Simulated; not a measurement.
**What do other settings change for rutile SnO2, size series (48 atoms)?**

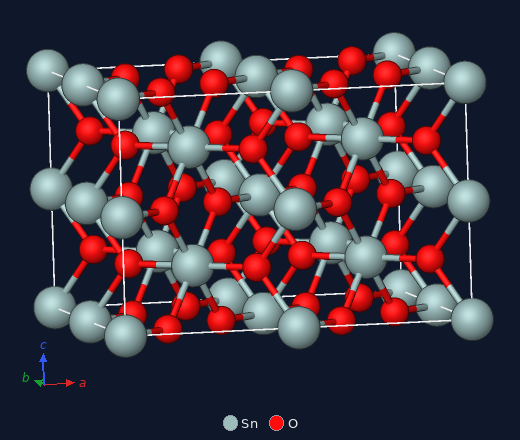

The cell (tin teal, oxygen red). Some periodic images of atoms are drawn too.

The cell holds 48 atoms: 16 Sn and 32 O. Cell: a = 9.474 Å, b = 9.474 Å, c = 6.372 Å, α = 90.0°, β = 90.0°, γ = 90.0°. It derives from SnO2 (rutile), repeated 2×2×2. Rutile SnO2 (cell 4.737, 4.737, 3.186, 90, 90, 90), 2 x 2 x 2 conventional cells; ideal positions.

Geometry: as in the input.

Reference run: Kohn-Sham DFT, PBE, PAW (set soft_2), plane waves, cutoff 420 eV, k-mesh 1×1×2, fixed occupations.

```
r.m.s. force component                           : 0.1124 eV/Å
pressure                                         : 10.96 GPa
gap (highest filled to lowest empty level) : 1.279 eV
SCF cycles                                       : 7
time                                             : 28 s on 4 threads of Arm Neoverse N1, shared host
```

**Question.** The same geometry is run again with each of these changes. How far do the results move, and how long does each run take?
- Γ point alone
- charge -1 (smearing 0.025 eV, spin polarised)
- functional BLYP
- dispersion D3(BJ)

Differences are against the plane-wave reference (Kohn-Sham DFT, PBE, PAW (set soft_2), plane waves), whose r.m.s. force component is 0.112 eV/Å. Energies are set beside the reference only for runs with its functional, potentials and electron count. Times are for 4 threads of Arm Neoverse N1, shared host. The reference's time includes ELF and grids, which some other runs skip.

| run | Δ force, r.m.s. (meV/Å) | share of r.m.s. force (%) | Δ energy (meV/atom) | Δ pressure (GPa) | Δ gap (eV) | cycles | time | host memory (GiB) |
| --- | --- | --- | --- | --- | --- | --- | --- | --- |
| reference | - | - | - | - | - | 7 | 28 s | 1.6 |
| Γ point alone | 61.4 | 54.6 | 84.9 | 0.315 | -0.0368 | 7 | 16 s | 0.72 |
| charge -1 (smearing 0.025 eV, spin polarised) | 38.9 | 34.6 | - | - | - | 12 | 48 s | 2.4 |
| functional BLYP | 33.4 | 29.7 | - | 5.64 | 0.0361 | 7 | 44 s | 1.6 |
| dispersion D3(BJ) | 2.39 | 2.13 | - | -3.12 | 0 | 7 | 30 s | 1.6 |

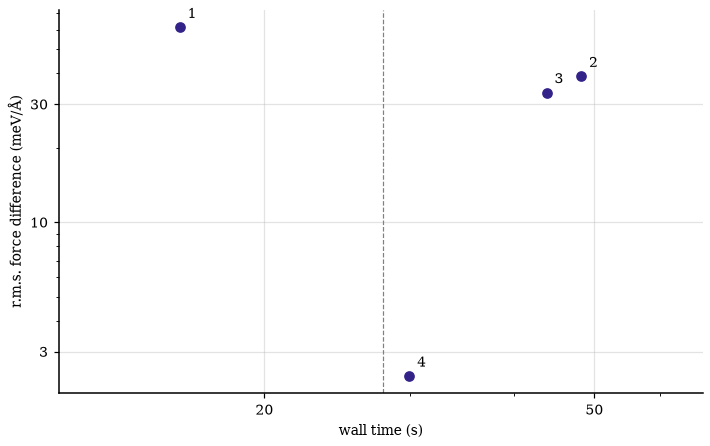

Force difference from the reference against wall time; the dashed line marks the reference's time. Points: 1 Γ point alone; 2 charge -1 (smearing 0.025 eV, spin polarised); 3 functional BLYP; 4 dispersion D3(BJ).

Among the changes of functional, dispersion, potentials or spin set against this reference, functional BLYP moves the forces most, by 33 meV/Å r.m.s. (30 %). The setting Γ point alone changes forces by 61 meV/Å r.m.s. 

[Logs are printed without paths, hosts, clocks, repeated set-up lines and the standing remarks that a program may print on its own settings, such as how far it seeks lower states.]

[Hosts, paths, dates, database ids (printed as entryN), source tags and the programs' standing remarks are cut or masked in the printed files.]
